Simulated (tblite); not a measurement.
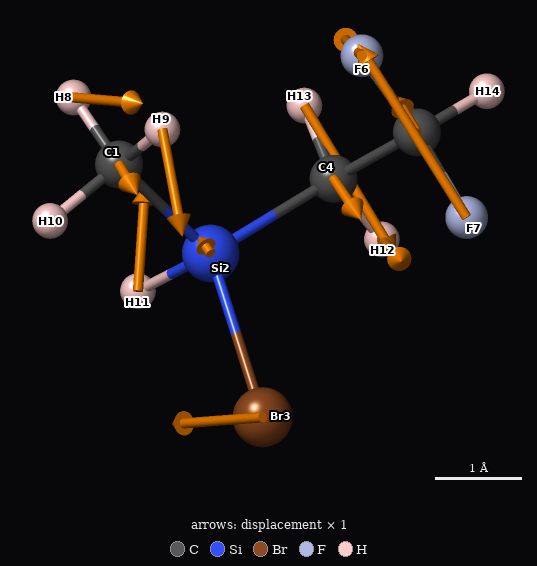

This is a relaxation of C₃H₇BrF₂Si. The starting structure is drawn; orange arrows show the displacements, at their true length. The two geometries are superimposed by the best rigid fit.

The picture is a ball-and-stick view, seen at a tilt.

These are results of tblite 0.8.0, GFN2-xTB geometry optimisation, gas phase, not measurements. 

Question: What did the optimiser do to the structure, and how much energy did it gain?

Answer: After 161 geometry steps the energy has fallen by 0.459 eV. The atom that moves furthest after the best rigid fit is an F atom (2.41 Å). By element the largest moves are F 2.41 Å, H 2.10 Å, Br 1.84 Å, C 0.77 Å, Si 0.31 Å. Near-neighbour distances that change, for instance: C–Si 1.846 → 1.910 Å, C–Si 1.849 → 1.889 Å, C–H 1.128 → 1.090 Å, C–F 1.396 → 1.359 Å. Among the angles between lasting bonds that change: C–Si–H 106.5° → 115.5°, Br–Si–C 112.3° → 103.8°, C–C–H 107.9° → 114.4°. Among other motions, groups turn about C–Si by about 120°.

The GFN2-xTB geometry optimisation behind this (14 atoms in its input) needed 1.9 s of wall time on one thread of Arm Neoverse N1, with a peak memory of 0.18 GiB. The host was shared with other jobs, which can slow a run.
